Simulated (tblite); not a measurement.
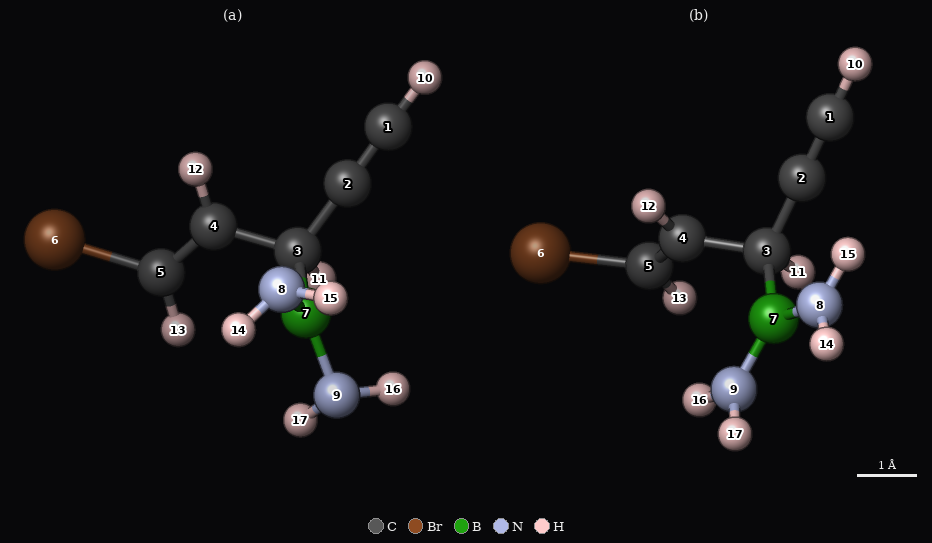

The structure of C₅H₈BBrN₂ before (left) and after (right) a relaxation, at one scale.

Style: ball-and-stick. Shown at a tilt.

All numbers below come from tblite, GFN2-xTB geometry optimisation, gas phase. 

> Describe what moved and what it gained.

The largest move after the best rigid fit is that of H16, 2.74 Å. By element the largest moves are H 2.74 Å, N 1.27 Å, Br 0.88 Å, C 0.70 Å, B 0.11 Å. Among the contacts that change: B7–N8 1.523 → 1.396 Å, N8–H14 1.050 → 1.004 Å, N9–H17 1.037 → 1.004 Å, C1–H10 1.066 → 1.049 Å. Bond angles that change, for instance: B7–N8–H14 106.5° → 124.0°, B7–N9–H16 107.1° → 123.4°, B7–N8–H15 107.1° → 122.3°. Among other motions, groups turn about C3–B7 by about 70°, C3–C4 by about 30°. Over 234 geometry steps the energy falls by 44.9 kcal/mol. Cost: 3.1 s on 1 thread of Arm Neoverse N1 (shared host).
